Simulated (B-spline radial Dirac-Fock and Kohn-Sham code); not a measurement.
The mendelevium atom. Computed with a B-spline radial atomic code: Dirac partial waves in the static Dirac–Fock field with Furness–McCarthy exchange, no polarisation or absorption.

Predict the main features of the following plot. Differential cross section for elastic electron scattering against angle at 500 eV, computed at the marked angles.

At 500 eV the cross section is 180 bohr²/sr at 0°, 0.22 at 90° and 1.4 at 180°, with minima near 40°, 80°, 120° and 150°; the integral is 14.4 bohr².

Here it is:

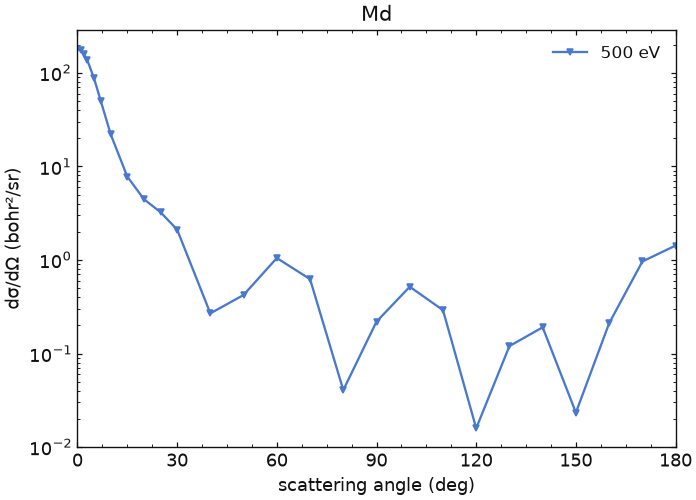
